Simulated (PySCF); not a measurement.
## Ru²⁺: atomic calculation

System: Ru²⁺, configuration 1s2 2s2 2p6 3s2 3p6 3d10 4s2 4p6 4d5 5s1, multiplicity 7.
Method: unrestricted M06-L, x2c-QZVPPall, spin-free X2C-1e, Gaussian nucleus (PySCF).

### The input
```python
from pyscf import gto, scf, dft, mp, cc
import basis_set_exchange as bse
mol = gto.M(atom="Ru 0 0 0", charge=2, spin=6, symmetry="D2h",
            basis=gto.basis.parse(bse.get_basis("x2c-QZVPPall", elements=["Ru"], fmt="nwchem")),
            nucmod="G")
mf = dft.UKS(mol, xc="M06L").sfx2c1e()
mf.irrep_nelec = {'Ag': (9, 6), 'B1g': (2, 1), 'B2g': (2, 1), 'B3g': (2, 1), 'B1u': (3, 3), 'B2u': (3, 3), 'B3u': (3, 3)}
mf.kernel()
```

The script is an equivalent of what the driver set up; the driver started from orbitals of its own, so the log can be shorter than this script's would be, and it computed the properties (radii, ⟨L²⟩, response) afterwards. It held the occupations shell by shell, which the script's counts by irreducible representation don't always enforce.

Hardware: 1 CPU thread, shared host.

### Log (extracts)
```
damping factor = 0
level_shift factor = 0
DIIS = <class 'pyscf.scf.diis.CDIIS'>
diis_start_cycle = 1
diis_space = 10
diis_damp = 0
SCF conv_tol = 1e-09
SCF conv_tol_grad = None
number electrons alpha = 24  beta = 18
XC functionals = M06L
    Y. Zhao and D. G. Truhlar.,  J. Chem. Phys. 125, 194101 (2006)
    Y. Zhao and D. G. Truhlar.,  J. Chem. Phys. 125, 194101 (2006)
    Y. Zhao and D. G. Truhlar.,  Theor. Chem. Acc. 120, 215 (2008)
cycle= 1 E= -4529.23826589493  delta_E= -0.0082  |g|= 0.0228  |ddm|= 0.661
cycle= 2 E= -4529.2383641056  delta_E= -9.82e-05  |g|= 0.0166  |ddm|= 0.0492
cycle= 3 E= -4529.23841990458  delta_E= -5.58e-05  |g|= 0.00353  |ddm|= 0.0218
cycle= 4 E= -4529.23842066011  delta_E= -7.56e-07  |g|= 0.0004  |ddm|= 0.00534
cycle= 5 E= -4529.2384207044  delta_E= -4.43e-08  |g|= 1.58e-05  |ddm|= 0.00168
cycle= 6 E= -4529.23842070449  delta_E= -9.46e-11  |g|= 1e-06  |ddm|= 3.55e-05
converged SCF energy = -4529.23842070449  <S^2> = 12.000165  2S+1 = 7.0000471
```

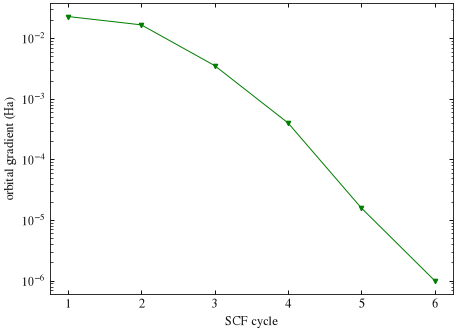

Fig. 1: Convergence: orbital gradient against the SCF cycle. The residual falls at every step. It goes from 0.023 to 1.0×10⁻⁶ in 6 steps.

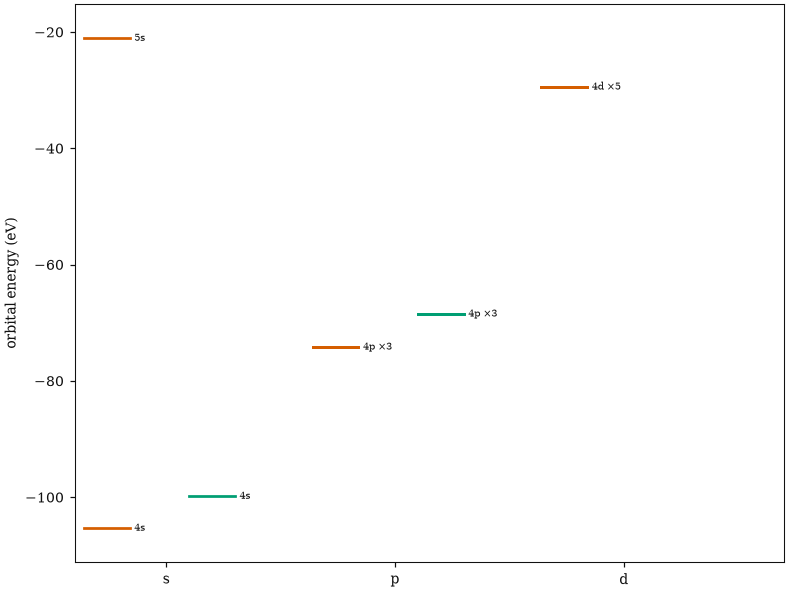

Fig. 2: Orbital energies of the mean field, from the top down to −105.3 eV, by angular momentum, α spin at the left of each column and β at the right; ×n counts the orbitals under one label. Empty levels that the record names by l alone aren't drawn. The highest filled orbital is 5s α at −21.1 eV, the lowest empty one d β at −24.0 eV.

### Key numbers

- outcome: converged
- total energy: −4529.2384 hartree
- ⟨S²⟩: 12.000
- SCF iterations: 6
- CPU time: 2.7 s (integrals apart)

### Remarks

This is not the ground configuration of the species.
